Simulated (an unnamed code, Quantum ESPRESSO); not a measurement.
# 2H-MoSe2, 1 layer, rectangular cell: the energy at a withheld member of a series

Method. Quantum ESPRESSO 7.5, PBE, GBRV ultrasoft. Cell and atoms are first relaxed; each strained cell is then held, the other axis too, and the atoms relax in it. A periodic run with 15 Å of vacuum in the starting cell gives the vacuum levels, and bands follow along a path. The series steps strain along the first axis. Energies count from the lowest.

| strain along the first axis | energy (eV) |
| --- | --- |
| -4 % | 0.1174 |
| -3 % | 0.0641 |
| -2 % | 0.0277 |
| -1 % | 0.0068 |
| 0 % | 0.0000 |
| 1 % | 0.0061 |
| 2 % | 0.0242 |
| 3 % | 0.0534 |

One more run was made and is withheld. What is the energy at 4 %?

**Worked estimate.** The rows at 2 % and 3 % give a slope of (0.0534 − (0.0242))/(3 − (2)) = 0.0292, so a straight line gives 0.0826 eV. A parabola through these and the row at 1 % gives 0.0937 eV.

What the calculation gave: 0.0927 eV. The line misses by −0.0101 and the parabola by +0.0010 eV. The parabola does better.

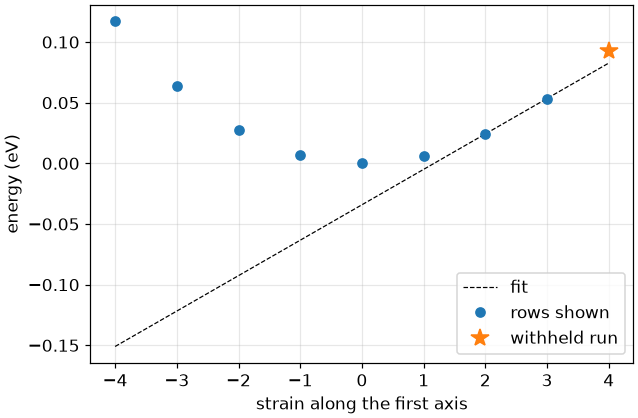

The rows shown, the fit and the withheld run.

Caveats: Semilocal gaps are too small; the 1×1 cell can't ripple over many cells under compression as a free sheet would. No spin-orbit coupling.

Wall times in the study that this comes from, which may hold more runs than are used here (PBE, MoSe2, 6 atoms), all on 4 MPI ranks of Arm Neoverse V1, shared host:

| program | run | k-mesh | cutoff | runs | wall time |
| --- | --- | --- | --- | --- | --- |
| Quantum ESPRESSO's pw.x | relaxation of atoms | 10×6×1 | 50 Ry | 9 | 96 s to 7.7 min each |
| Quantum ESPRESSO's pw.x | SCF | 10×6×1 | 40 Ry | 9 | 65 to 82 s each |
| Quantum ESPRESSO's pp.x | post-processing | – | – | 9 | 1.1 s each |
| Quantum ESPRESSO's pw.x | bands at fixed density | – | 40 Ry | 9 | 2 to 2.3 min each |

Each time is that of one step. Some steps read the files of earlier runs, which need not all be listed here.
